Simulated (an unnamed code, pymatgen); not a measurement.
# CrRhS4: calculated diffraction lines

Space group Cmmm (no. 65), a = 7.4787 Å, b = 7.4988 Å, c = 3.5581 Å.

```csv
site,atom,x,y,z
2b,Rh,1/2,0,0
2d,Cr,0,0,1/2
4h,S,0.6989,0,1/2
4i,S,1/2,0.3103,0
```

A made-up structure: cell and coordinates come from a PBEsol relaxation of a made-up starting structure.

Q: Which lines appear with Cr Kα (mean) X-rays, λ = 2.291 Å between 10° and 80°, and how strong are they (all lines; isotropic B of 0.83 Å² (Rh), 0.78 Å² (Cr) and 0.84 Å² (S))?

```csv
2θ (°),d (Å),I,hkl
24.986,5.2953,32.4,110
35.578,3.7494,100.0,020
35.677,3.7393,93.6,200
37.561,3.5581,6.9,001
45.644,2.9533,81.2,111
51.271,2.6477,7.7,220
52.697,2.5809,8.0,021
52.770,2.5776,59.4,201
57.788,2.3707,27.0,130
57.925,2.3656,1.0,310
65.270,2.1241,7.2,221
70.989,1.9729,65.6,131
71.111,1.9699,59.5,311
75.328,1.8747,18.3,040
75.567,1.8697,20.5,400
```

The strongest lines are 020 at 35.58°, 200 at 35.68° and 111 at 45.64°. Calculated with pymatgen: kinematic powder X-ray diffraction, neutral independent atoms without anomalous dispersion, Lorentz-polarisation factor of an unpolarised beam without monochromator.

Intensity goes as |F|² × multiplicity × Lorentz-polarisation factor, with F = Σ f exp(−B s²) × Σ exp 2πi(hx + ky + lz) over the elements, s = sin θ/λ (f in electrons):

| hkl | s (Å⁻¹) | Rh: f·T × phase sum | Cr: f·T × phase sum | S: f·T × phase sum | abs F | m | LP | I |
| --- | --- | --- | --- | --- | --- | --- | --- | --- |
| 020 | 0.133 | 39.16 × (2.00) | 20.34 × (2.00) | 12.92 × (1.09) | 133.1 | 2 | 18.7 | 100.0 |
| 131 | 0.253 | 31.38 × (-2.00) | 15.61 × (-2.00) | 9.35 × (-2.37) | 116.1 | 8 | 4.0 | 65.6 |
| 311 | 0.254 | 31.36 × (-2.00) | 15.59 × (-2.00) | 9.34 × (-1.80) | 110.8 | 8 | 4.0 | 59.5 |

For 020, |F| is 60 % of what all atoms in phase would give; for 311 it is 66 %.

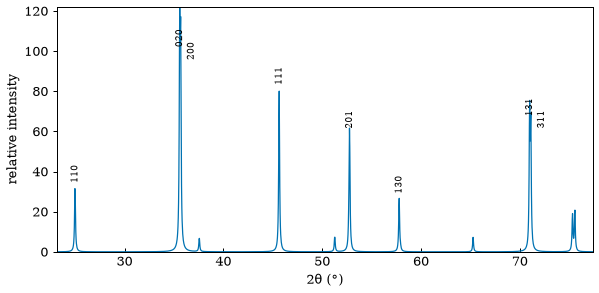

The lines, drawn with a common width; the strongest carry their indices.

What the underlying runs cost (CrRhS4), all on 4 threads of Arm Neoverse V2, shared host:

| program | run | level | atoms | k-mesh | cutoff | wall time |
| --- | --- | --- | --- | --- | --- | --- |
| pymatgen | X-ray powder pattern | – | – | – | – | 1.2 s |
| unnamed code | cell relaxation | PBEsol, spin-polarised | 6 | 5×5×7 | 420 eV | 20 s |

[Logs are printed without paths, hosts, clocks, repeated set-up lines and the standing remarks that a program may print on its own settings, such as how far it seeks lower states.]

[A formula made up here can match a known compound.]
